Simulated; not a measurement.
## Electronic structure of CH₂FNSi (SMILES FC1=N[SiH2]1) in real space

```
atom    x (Å)    y (Å)    z (Å)
   F   1.4231  -1.6083   0.8515
   C   0.5130  -0.8154   0.3336
   N  -0.6241  -1.1109  -0.1245
  Si  -0.2844   0.6546  -0.2339
   H   0.0017   1.2434  -1.5575
   H  -0.9873   1.5727   0.6846
```

Geometry: PBE0-D4/def2-TZVP.

All numbers below come from RKS PBE0-D4/def2-TZVPP.

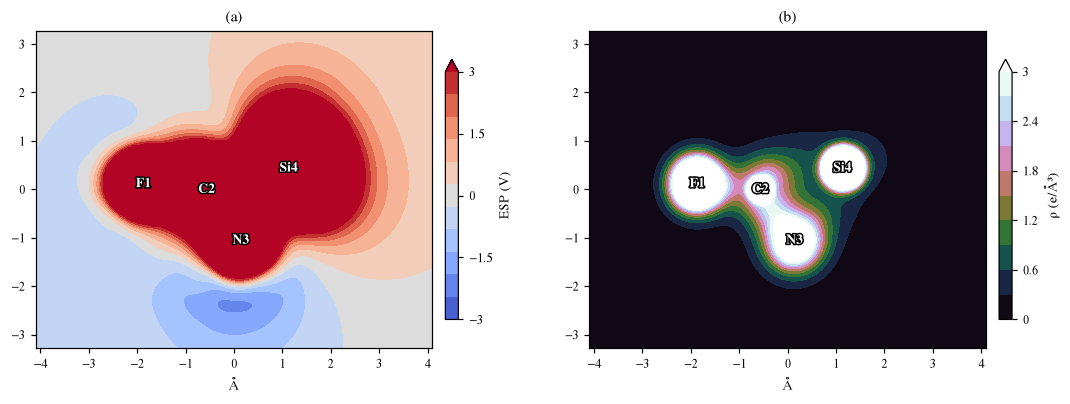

Figure 1. (a) electrostatic potential; (b) electron density on the plane of atoms F1, C2 and N3.

Q: What does the map show?

A:
- The section cuts through F, C, N and Si sites.
- C–N (1.26 Å): ρ is about 3 e/Å³ halfway.
- C–F (1.31 Å): ρ is about 2.5 e/Å³ halfway.
- C–Si (1.77 Å): the density is about 0.93 e/Å³ at the midpoint.
- Si–N (1.80 Å): ρ at the midpoint is about 0.98 e/Å³.
- In this plane, outside the dense part of the molecule, the potential is most negative (−2.0 V) near N3.

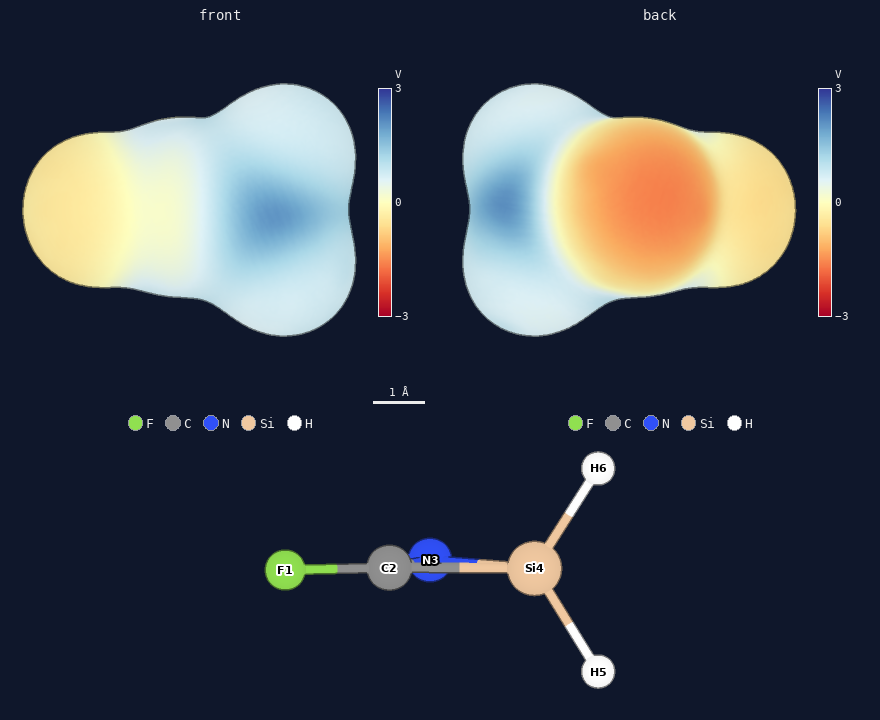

Figure 2. The molecular electrostatic potential painted on the density surface at 0.002 e/bohr³, seen from the front and from behind; the colour scale runs from red (negative) to blue (positive). The bare structure is drawn below in the same view.

Q: Which sites attract a positive test charge, and which a negative one?

A: A positive charge is drawn to the negative regions and a negative charge to the positive ones. The most negative region (about −1.6 V) lies over N3, the most positive (about +2.0 V) over Si4. N3 is a likely acceptor of a hydrogen bond.

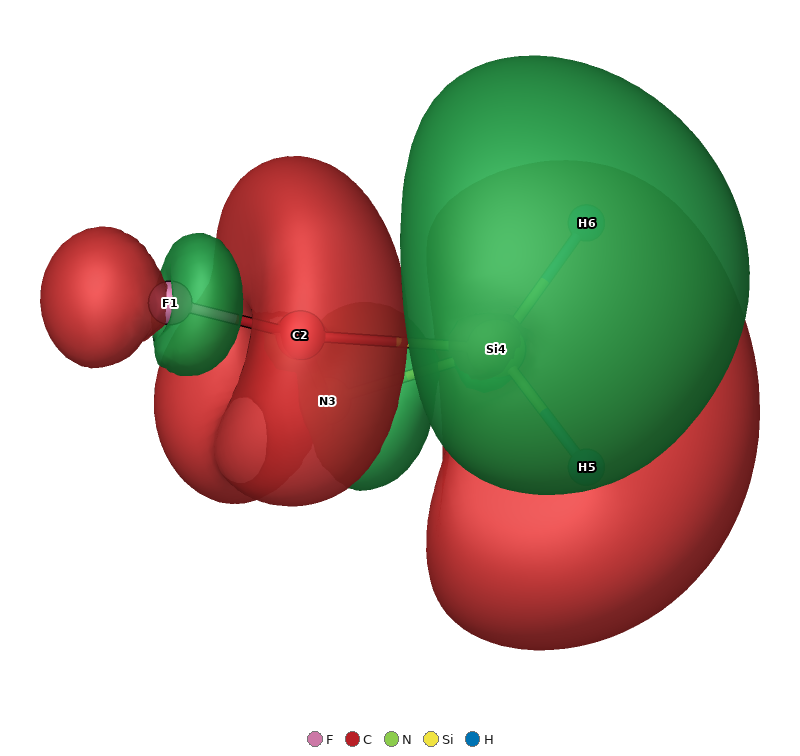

Figure 3. The LUMO at ±0.05 Å⁻³ᐟ² (green and red are the two phases), seen at a tilt.

Q: Describe this orbital and give its energy.

A: By Hirshfeld shares it lies mainly on Si4 (about 65 %), C2 (about 10 %), N3 (about 10 %), H5 (about 5 %) and H6 (about 5 %). Its energy is −1.12 eV.

A run of the PBE0-D4/def2-TZVPP single point behind this (6 atoms in its input) took 1.6 s (wall time) on 2 threads of AMD EPYC 7R32. Launch command: `dft run in.yaml --threads 2 --pin off --events-out ev --progress --plain --max-ram 4352MiB`. The host was shared with other jobs. The program was a development build.
